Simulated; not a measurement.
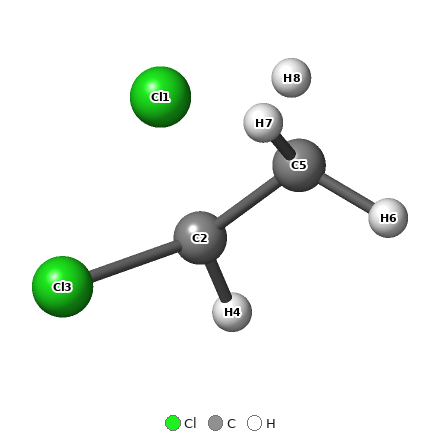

The system is the reacting system C₂H₄Cl₂ (fragments C₂H₄Cl₂ where the first distance is long, ClH + C₂H₃Cl where the second is long); the picture shows the reference structure. The first coordinate is: distance Cl1–H8 (bond that forms); the second: distance C5–H8 (bond that breaks). Relaxed at each point: all other coordinates. The grid has 8 × 8 points. Points are written as (first, second). All energies are given in kJ/mol relative to the lowest grid point. Energies and slopes of some neighbouring points disagree (a jump in structure or state, or too coarse a mesh). The reference is spin-restricted, so regions where a bond is pulled apart into radicals lie too high. All numbers below come from an electronic-structure code, RKS r2SCAN-D4/def2-SVP.

Its coordinates:

| atom | x (Å) | y (Å) | z (Å) |
| --- | --- | --- | --- |
| Cl | -1.5759 | -0.9368 | 0.8884 |
| C | -0.4901 | 0.2896 | -0.3669 |
| Cl | -0.7871 | -0.1129 | -2.0353 |
| H | -0.9658 | 1.2457 | -0.1238 |
| C | 0.8427 | -0.0027 | 0.2378 |
| H | 1.4151 | 0.8988 | 0.4962 |
| H | 1.4261 | -0.7351 | -0.3330 |
| H | 0.1350 | -0.6466 | 1.2365 |

Range: distance Cl1–H8 (bond that forms) from 1.197 to 2.997 Å; distance C5–H8 (bond that breaks) from 0.963 to 2.463 Å.

### Predict the map.

The lowest grid point is at (2.997 Å, 1.095 Å). It lies on the edge of the grid, but the force there points inwards, so the minimum lies inside the range. Some other grid points that lie below all their computed neighbours, which need not make them true minima: (1.355 Å, 2.200 Å) (87 kJ/mol higher). The highest grid point, (1.197 Å, 0.963 Å), lies 530 kJ/mol above the lowest.

| second ↓, first → | 1.197 | 1.355 | 1.573 | 1.821 | 2.091 | 2.379 | 2.682 | 2.997 |
| --- | --- | --- | --- | --- | --- | --- | --- | --- |
| 2.463 | 99 | 88 | 153 | 244 | 317 | 369 | 405 | 454 |
| 2.200 | 101 | 87 | 148 | 445 | 435 | 418 | 400 | 389 |
| 1.948 | 108 | 89 | 143 | 383 | 362 | 339 | 320 | 309 |
| 1.708 | 126 | 97 | 138 | 307 | 273 | 245 | 226 | 217 |
| 1.483 | 164 | 117 | 284 | 224 | 178 | 146 | 126 | 119 |
| 1.276 | 236 | 162 | 239 | 153 | 95 | 59 | 40 | 35 |
| 1.095 | 362 | 253 | 237 | 127 | 60 | 21 | 3 | 0 |
| 0.963 | 530 | 391 | 302 | 174 | 100 | 59 | 41 | 41 |

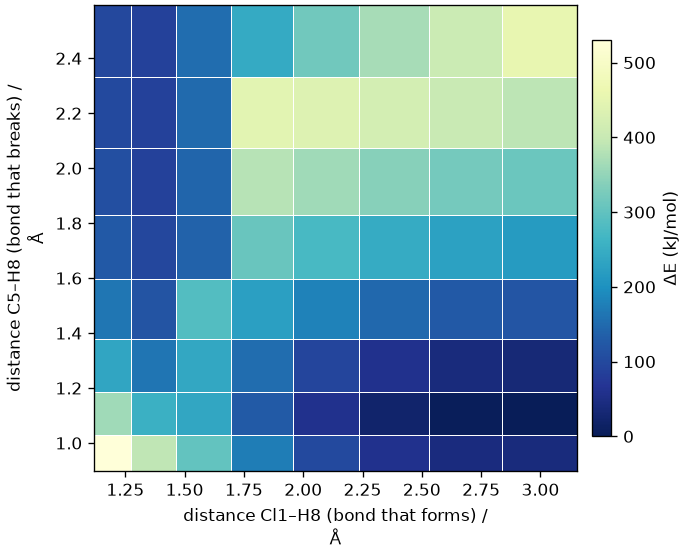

In the figure: one coloured cell a grid point.

Each point was launched as `dft run input.yaml --threads 1 --pin off --max-ram 2560MiB --backend cpu --events-out ev --progress --plain --runs-dir out`. Time for the 64 points that were run: 19 min on 1 thread of Arm Neoverse V2, with other jobs on the host.
